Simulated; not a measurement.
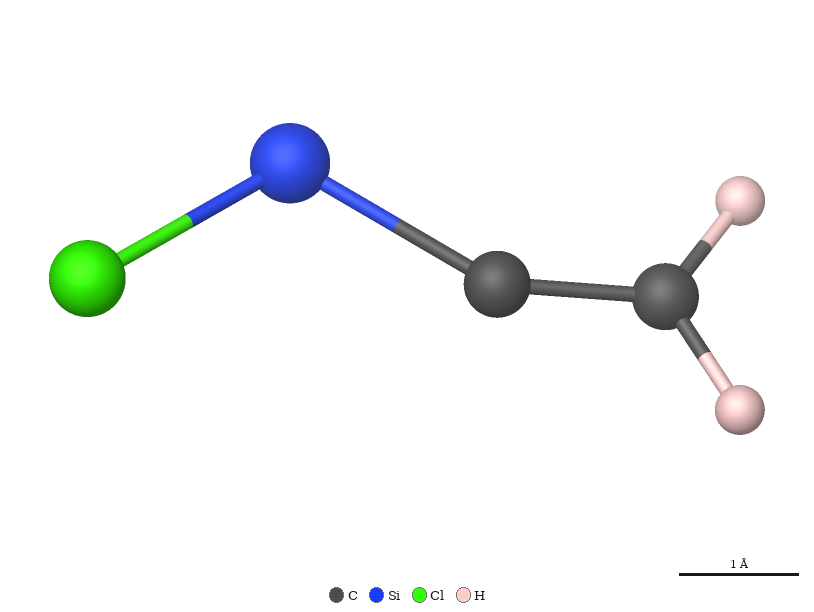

Starting geometry of the run.

Input file:

```yaml
crystal:
  periodic: [false, false, false]
  atoms:
    - {symbol: C, position_ang: [-0.262753, 1.367355, -0.039151]}
    - {symbol: C, position_ang: [0.054735, -0.040599, -0.119008]}
    - {symbol: Si, position_ang: [0.079123, -1.865333, 0.768783]}
    - {symbol: Cl, position_ang: [0.914008, -3.451567, -0.543359]}
    - {symbol: H, position_ang: [-0.755675, 1.907601, 0.941867]}
    - {symbol: H, position_ang: [-0.029438, 2.082544, -1.009133]}
basis:
  gaussian: {orbitals: def2-SVP}
total_charge: 1
hamiltonian: {xc: pbe, dispersion: d4}
relax: {f_tol: 0.03, max_steps: 250}
```

It was started with:

```sh
dft run in.yaml --threads 2 --pin off --events-out ev --progress --plain --max-ram 4352MiB
```

What the program printed (its end):

```
mean field -22476.88747123 eV, -826.0103791862 hartree, gradient 1.0e-5 eV, S^2 0.000000; 1 other end points of the search recorded, 0 dependent functions left out
the calculation of the forces begins
reference -22476.88749926 eV, -826.0103802164 hartree; 22, 22 occupied and 52, 52 virtual orbitals, 823 factors
Total energy: -22477.01295792 eV, -826.0149907370 hartree
Atom 0 at    -0.241738     1.236154    -0.027735 Å, force    -0.000592     0.017332     0.026168 eV/Å
Atom 1 at     0.051447    -0.038887    -0.112686 Å, force     0.009720    -0.014119    -0.025897 eV/Å
Atom 2 at     0.076650    -1.679672     0.678964 Å, force    -0.003427     0.006490     0.003167 eV/Å
Atom 3 at     0.829475    -3.146546    -0.485272 Å, force    -0.000390    -0.001355     0.002460 eV/Å
Atom 4 at    -0.687767     1.742613     0.855376 Å, force    -0.003515    -0.002525    -0.000939 eV/Å
Atom 5 at    -0.028066     1.886340    -0.908648 Å, force    -0.001798    -0.005822    -0.004958 eV/Å
Dipole moment:    -0.288225     0.930020     0.255051 e Å
```

Run time: the calculation behind this (6 atoms in its input) took 4.6 s on 2 threads of Intel Xeon 6975P-C. The host was shared, and the program was a development build.
